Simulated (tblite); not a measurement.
# Geometry relaxation, with input and output: C₃H₉BO₂PSi (part 1 of 3)

- system: C₃H₉BO₂PSi, multiplicity 2, SMILES BP[Si]1OCCCO1
- method: GFN2-xTB geometry optimisation, gas phase (tblite 0.8.0)

It belongs to a series of runs on one base structure; here: H removed from Si.

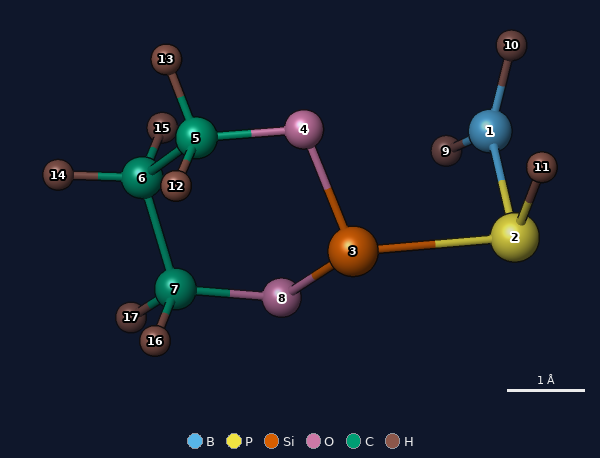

Fig. 1: The input geometry (ball-and-stick view, seen at a tilt; atoms are numbered from 1 in the order of the input).

## Input
```
{"job": {"kind": "relax", "xc": "GFN2-xTB", "basis": "xTB"}, "charge": 0, "multiplicity": 2}
B      2.967100    -0.260800    -0.753600
P      2.812000    -0.510500     1.144600
Si     0.637000    -0.232100     1.194000
O      0.217300     1.240400     0.347900
C     -1.183400     1.281400     0.193900
C     -1.727100     0.085700    -0.619600
C     -1.501600    -1.216900     0.163300
O     -0.128500    -1.521700     0.339300
H      2.550400    -1.085500    -1.489700
H      3.377600     0.756400    -1.177700
H      3.115900     0.866800     1.476400
H     -1.702300     1.361800     1.172600
H     -1.430000     2.211600    -0.364100
H     -2.805700     0.226100    -0.798400
H     -1.209900     0.036700    -1.598200
H     -2.027400    -1.183100     1.163300
H     -1.968300    -2.044200    -0.403900
```

The first line tells a small driver script what to run in tblite; the rest is the geometry in Å.

Command:
```bash
OMP_NUM_THREADS=1 python <driver script> task.json out
```

## What the program printed
```
step      E/eV     max force
  0    -670.56626    2.251
  1    -670.80635    1.507
  2    -670.96206    1.164
  3    -670.99091    0.683
  4    -671.02518    0.308
  5    -671.03772    0.296
  6    -671.06055    0.301
  7    -671.06911    0.195
  8    -671.07626    0.203
  9    -671.08322    0.235
 10    -671.09291    0.302
 11    -671.10305    0.261
 12    -671.11199    0.216
 13    -671.11901    0.254
 14    -671.12582    0.226
 15    -671.13265    0.226
 16    -671.13817    0.172
 17    -671.14216    0.152
 18    -671.14577    0.176
 19    -671.14984    0.233
 20    -671.15424    0.236
 21    -671.15879    0.175
 22    -671.16334    0.173
 23    -671.16751    0.190
 24    -671.17138    0.158
 25    -671.17558    0.204
 26    -671.18043    0.233
 27    -671.18526    0.207
 28    -671.18889    0.122
 29    -671.19080    0.084
 30    -671.19187    0.078
 31    -671.19324    0.083
 32    -671.19539    0.122
 33    -671.19825    0.136
 34    -671.20104    0.121
 35    -671.20350    0.122
 36    -671.20619    0.160
 37    -671.20961    0.159
 38    -671.21467    0.181
 39    -671.22133    0.151
 40    -671.22483    0.144
 41    -671.22767    0.139
 42    -671.22949    0.111
 43    -671.23107    0.118
 44    -671.23267    0.110
 45    -671.23399    0.080
 46    -671.23487    0.063
 47    -671.23567    0.062
 48    -671.23646    0.068
 49    -671.23718    0.090
 50    -671.23805    0.094
 51    -671.23928    0.101
 52    -671.24089    0.102
 53    -671.24252    0.098
 54    -671.24372    0.097
 55    -671.24453    0.083
 56    -671.24539    0.080
 57    -671.24649    0.083
 58    -671.24776    0.094
 59    -671.24903    0.126
 60    -671.25044    0.102
 61    -671.25179    0.069
 62    -671.25242    0.067
 63    -671.25310    0.060
 64    -671.25379    0.065
 65    -671.25457    0.062
 66    -671.25517    0.047
 67    -671.25551    0.053
 68    -671.25572    0.039
 69    -671.25596    0.042
 70    -671.25622    0.043
 71    -671.25645    0.048
 72    -671.25667    0.042
 73    -671.25696    0.044
 74    -671.25740    0.055
 75    -671.25799    0.071
 76    -671.25866    0.078
 77    -671.25942    0.077
 78    -671.26047    0.083
 79    -671.26208    0.099
 80    -671.26418    0.124
 81    -671.26640    0.123
 82    -671.26833    0.103
 83    -671.26963    0.104
 84    -671.27074    0.096
 85    -671.27175    0.060
 86    -671.27251    0.046
 87    -671.27279    0.046
 88    -671.27309    0.032
 89    -671.27323    0.033
 90    -671.27334    0.025
 91    -671.27344    0.025
 92    -671.27358    0.029
 93    -671.27382    0.037
 94    -671.27420    0.053
 95    -671.27470    0.051
 96    -671.27524    0.059
 97    -671.27580    0.064
 98    -671.27646    0.068
 99    -671.27748    0.079
100    -671.27791    0.110
101    -671.27927    0.067
102    -671.27997    0.049
103    -671.28060    0.053
104    -671.28117    0.052
105    -671.28197    0.077
106    -671.28233    0.049
107    -671.28277    0.043
108    -671.28321    0.045
109    -671.28352    0.079
110    -671.28408    0.046
111    -671.28470    0.050
112    -671.28530    0.054
113    -671.28593    0.063
114    -671.28656    0.096
115    -671.28726    0.080
116    -671.28869    0.059
117    -671.28964    0.075
118    -671.29154    0.093
119    -671.29308    0.087
120    -671.29466    0.080
121    -671.29603    0.077
122    -671.29737    0.078
123    -671.29850    0.078
124    -671.29945    0.084
125    -671.30045    0.091
126    -671.30166    0.094
127    -671.30321    0.121
128    -671.30456    0.116
129    -671.30589    0.086
130    -671.30679    0.084
131    -671.30773    0.079
132    -671.30907    0.081
133    -671.31182    0.122
134    -671.31453    0.186
135    -671.31734    0.200
136    -671.31946    0.238
137    -671.32303    0.095
138    -671.32546    0.095
139    -671.33173    0.203
140    -671.33582    0.116
141    -671.33911    0.166
142    -671.34137    0.105
143    -671.34222    0.106
144    -671.34349    0.093
145    -671.34456    0.080
146    -671.34591    0.118
147    -671.34647    0.128
148    -671.34780    0.049
149    -671.34855    0.088
150    -671.34932    0.079
151    -671.34986    0.059
152    -671.35029    0.052
153    -671.35055    0.051
154    -671.35079    0.046
155    -671.35113    0.041
156    -671.35147    0.051
157    -671.35205    0.057
158    -671.35301    0.050
159    -671.35353    0.044
160    -671.35406    0.050
161    -671.35442    0.045
162    -671.35468    0.068
163    -671.35507    0.046
164    -671.35541    0.045
165    -671.35621    0.059
166    -671.35659    0.056
167    -671.35763    0.043
168    -671.35841    0.059
169    -671.35862    0.066
170    -671.35913    0.052
171    -671.35937    0.044
172    -671.35966    0.038
173    -671.35982    0.027
174    -671.35992    0.016
175    -671.35996    0.012
176    -671.35997    0.008
```

## Trajectory as extended XYZ (Å, eV, eV/Å), 28 of the 177 frames kept, from step=0 to step=176
```
17
Properties=species:S:1:pos:R:3:forces:R:3 step=0 energy=-670.56626
B     2.9671   -0.2608   -0.7536   -0.4620   0.0050   0.4060
P     2.8120   -0.5105    1.1446    1.2570   0.9250  -0.7700
Si    0.6370   -0.2321    1.1940   -0.7070   0.2860  -1.4870
O     0.2173    1.2404    0.3479   -0.5180  -1.8830   1.1200
C    -1.1834    1.2814    0.1939   -0.5360   0.6730  -0.8570
C    -1.7271    0.0857   -0.6196    0.0990   0.1310   0.4230
C    -1.5016   -1.2169    0.1633   -0.5340  -0.4580  -0.1270
O    -0.1285   -1.5217    0.3393   -0.1980   1.8380   1.0050
H     2.5504   -1.0855   -1.4897    0.2140   0.1150   0.2790
H     3.3776    0.7564   -1.1777    0.0650  -0.2550   0.1210
H     3.1159    0.8668    1.4764   -0.3110  -1.0170  -0.0420
H    -1.7023    1.3618    1.1726    0.3010  -0.2270  -0.3380
H    -1.4300    2.2116   -0.3641    0.2630  -0.3000   0.2180
H    -2.8057    0.2261   -0.7984    0.3930  -0.0590   0.0940
H    -1.2099    0.0367   -1.5982   -0.1670  -0.0100   0.5730
H    -2.0274   -1.1831    1.1633    0.5030   0.1290  -0.7970
H    -1.9683   -2.0442   -0.4039    0.3390   0.1050   0.1780
17
Properties=species:S:1:pos:R:3:forces:R:3 step=7 energy=-671.06911
B     2.9313   -0.2255   -0.7606    0.1600  -0.0260   0.0050
P     2.9134   -0.5051    1.0667    0.0100   0.0750   0.0240
Si    0.7005   -0.2252    1.1478   -0.1650   0.0350   0.0270
O     0.1502    1.1537    0.4252   -0.0360   0.0410   0.1010
C    -1.2294    1.2832    0.1724    0.0870   0.0010   0.0530
C    -1.7643    0.0933   -0.6152    0.0970  -0.0260   0.0610
C    -1.5287   -1.2013    0.1571    0.0660  -0.0210   0.0460
O    -0.1629   -1.4185    0.4173   -0.0640  -0.0290   0.0780
H     2.5717   -1.0988   -1.4461   -0.0150  -0.0260  -0.0850
H     3.3990    0.7512   -1.1866   -0.0190   0.0910  -0.1400
H     3.0983    0.8054    1.4921    0.1130  -0.1460   0.0160
H    -1.7336    1.3485    1.1442   -0.1540   0.0810  -0.0880
H    -1.3697    2.2185   -0.3795    0.0050  -0.0560   0.0380
H    -2.8309    0.2253   -0.8041    0.0960  -0.0310  -0.0580
H    -1.2107    0.0304   -1.5533   -0.1150   0.0240  -0.0730
H    -2.0457   -1.1595    1.1228   -0.1300  -0.0280  -0.0420
H    -1.8956   -2.0635   -0.4101    0.0640   0.0410   0.0390
17
Properties=species:S:1:pos:R:3:forces:R:3 step=13 energy=-671.11901
B     2.9906   -0.2164   -0.7969   -0.1400   0.0260  -0.0120
P     2.9272   -0.5231    1.0252    0.0060   0.0240   0.0200
Si    0.7098   -0.2168    1.1916   -0.1020   0.0620   0.0870
O     0.1143    1.1649    0.5198   -0.0190  -0.0010   0.1220
C    -1.2440    1.2838    0.1813    0.0010   0.0870  -0.0320
C    -1.7515    0.0891   -0.6134   -0.0190  -0.0010  -0.0760
C    -1.5322   -1.1973    0.1717    0.0380  -0.0870  -0.0040
O    -0.1862   -1.4088    0.5077    0.0350   0.0060   0.1230
H     2.5915   -1.0962   -1.4576    0.0660   0.0110  -0.1320
H     3.3956    0.7760   -1.2612    0.0450  -0.0330   0.0080
H     3.1670    0.7491    1.5236    0.0640  -0.0600  -0.0290
H    -1.8349    1.3854    1.0994    0.0280  -0.0050   0.0460
H    -1.3363    2.2104   -0.3884   -0.0420   0.0400  -0.1050
H    -2.8105    0.2111   -0.8225   -0.1710   0.0210   0.0760
H    -1.2424    0.0348   -1.5729    0.2500  -0.0360  -0.0240
H    -2.1293   -1.1642    1.0927    0.0450  -0.0270  -0.0010
H    -1.8357   -2.0698   -0.4102   -0.0850  -0.0240  -0.0660
17
Properties=species:S:1:pos:R:3:forces:R:3 step=20 energy=-671.15424
B     2.9709   -0.2012   -0.8358    0.0400  -0.0380  -0.0450
P     2.9093   -0.5426    0.9884   -0.1920  -0.0400  -0.1310
Si    0.6826   -0.1882    1.2738    0.1340   0.0040  -0.0330
O     0.0630    1.1910    0.6237    0.0390  -0.0540   0.0120
C    -1.2651    1.2956    0.1811   -0.0230   0.0360   0.0230
C    -1.7332    0.0829   -0.6142    0.0120   0.0040   0.0080
C    -1.5293   -1.2026    0.1803   -0.0180  -0.0280   0.0560
O    -0.2081   -1.3963    0.6093    0.0660   0.0710   0.0120
H     2.6314   -1.0854   -1.5346   -0.0250   0.1250   0.0410
H     3.4166    0.7812   -1.2989   -0.0380  -0.0870   0.1220
H     3.2479    0.6887    1.5274   -0.0470   0.0190  -0.0490
H    -1.9070    1.4215    1.0601   -0.0450   0.0330   0.0320
H    -1.3235    2.2015   -0.4283   -0.0070   0.0240  -0.0230
H    -2.7982    0.1962   -0.8230    0.0450  -0.0130  -0.0900
H    -1.1855    0.0253   -1.5557    0.0560  -0.0110   0.0250
H    -2.1775   -1.1853    1.0636   -0.0350  -0.0130   0.0600
H    -1.8013   -2.0703   -0.4272    0.0390  -0.0310  -0.0180
17
Properties=species:S:1:pos:R:3:forces:R:3 step=26 energy=-671.18043
B     2.9505   -0.2068   -0.8735    0.0320   0.0090  -0.0620
P     2.8368   -0.5759    0.9305    0.1200  -0.1890   0.0640
Si    0.6700   -0.1493    1.3215   -0.0470   0.0040   0.0100
O     0.0255    1.2205    0.6902   -0.1090   0.0720  -0.0110
C    -1.2865    1.3117    0.1936   -0.0580  -0.0260  -0.0540
C    -1.7061    0.0751   -0.5985    0.0350   0.0020   0.0140
C    -1.5226   -1.2078    0.2128   -0.0250   0.0480  -0.0550
O    -0.2097   -1.3713    0.6803   -0.1040  -0.0130   0.0330
H     2.6217   -1.0440   -1.6227   -0.0960   0.0230  -0.0190
H     3.4450    0.7778   -1.2562    0.0410   0.0560  -0.0430
H     3.2570    0.6238    1.4742   -0.0420   0.0490   0.0310
H    -1.9707    1.4695    1.0400    0.0680  -0.0210  -0.0750
H    -1.3168    2.1921   -0.4580   -0.0150   0.0160   0.0750
H    -2.7562    0.1746   -0.8870    0.1280  -0.0280  -0.0060
H    -1.0896    0.0081   -1.4996   -0.0310   0.0050   0.0640
H    -2.2123   -1.2161    1.0703    0.1000   0.0080  -0.0740
H    -1.7429   -2.0700   -0.4276    0.0030  -0.0160   0.1090
17
Properties=species:S:1:pos:R:3:forces:R:3 step=33 energy=-671.19825
B     2.9393   -0.1998   -0.9130    0.0130  -0.0100   0.0460
P     2.8098   -0.6431    0.8842    0.0410   0.1220  -0.0440
Si    0.6710   -0.1098    1.3517   -0.0850   0.0160   0.0150
O    -0.0319    1.2534    0.7697    0.0040   0.0590  -0.0180
C    -1.3129    1.3225    0.1945   -0.0150  -0.0440  -0.0010
C    -1.6644    0.0666   -0.5938    0.0090  -0.0300  -0.0530
C    -1.5160   -1.2038    0.2382    0.0310   0.0250   0.0230
O    -0.2325   -1.3428    0.7788    0.0390  -0.0870   0.0090
H     2.5691   -0.9756   -1.7079   -0.0860   0.0030   0.0050
H     3.4835    0.7773   -1.2512    0.0110   0.0250  -0.0040
H     3.2602    0.5442    1.4491    0.0380  -0.1000   0.0170
H    -2.0457    1.4916    0.9914    0.0080  -0.0530   0.0640
H    -1.3210    2.1965   -0.4654    0.0250  -0.0030  -0.0040
H    -2.6888    0.1396   -0.9536   -0.0530   0.0180  -0.0460
H    -0.9920   -0.0030   -1.4488    0.0550  -0.0160  -0.0570
H    -2.2448   -1.2174    1.0565   -0.0210   0.0620   0.0410
H    -1.6899   -2.0844   -0.3901   -0.0130   0.0150   0.0090
17
Properties=species:S:1:pos:R:3:forces:R:3 step=39 energy=-671.22133
B     2.9031   -0.1730   -0.9315   -0.0200   0.0850  -0.0260
P     2.7838   -0.6614    0.8472   -0.1030   0.0350   0.1050
Si    0.6597   -0.0824    1.3613    0.1270  -0.0260   0.0420
O    -0.0526    1.2758    0.7720    0.0400  -0.1090   0.0320
C    -1.3297    1.3059    0.1837    0.0800  -0.0030   0.0280
C    -1.6082    0.0471   -0.6260   -0.0490   0.0390  -0.0150
C    -1.5033   -1.1887    0.2631   -0.0340   0.0040  -0.0290
O    -0.2300   -1.3448    0.8233   -0.0510   0.1360  -0.0170
H     2.4125   -0.8682   -1.7412   -0.0100   0.0420   0.0750
H     3.5315    0.7604   -1.2506    0.0110  -0.0090  -0.0310
H     3.2988    0.4608    1.4843    0.0460  -0.0730  -0.0800
H    -2.0765    1.4090    0.9835    0.0410   0.0310  -0.0750
H    -1.3533    2.1972   -0.4507   -0.0730  -0.0030  -0.0060
H    -2.6165    0.1059   -1.0386    0.0550  -0.0260  -0.0700
H    -0.8786   -0.0220   -1.4391   -0.0800  -0.0360   0.0830
H    -2.2458   -1.1181    1.0705    0.0520  -0.0440  -0.0210
H    -1.7019   -2.0915   -0.3211   -0.0340  -0.0440   0.0040
```

Run time: the GFN2-xTB geometry optimisation behind this (17 atoms in its input) needed 1.3 s on one thread of Arm Neoverse V2, with a peak memory of 0.18 GiB. The host was shared with other jobs.
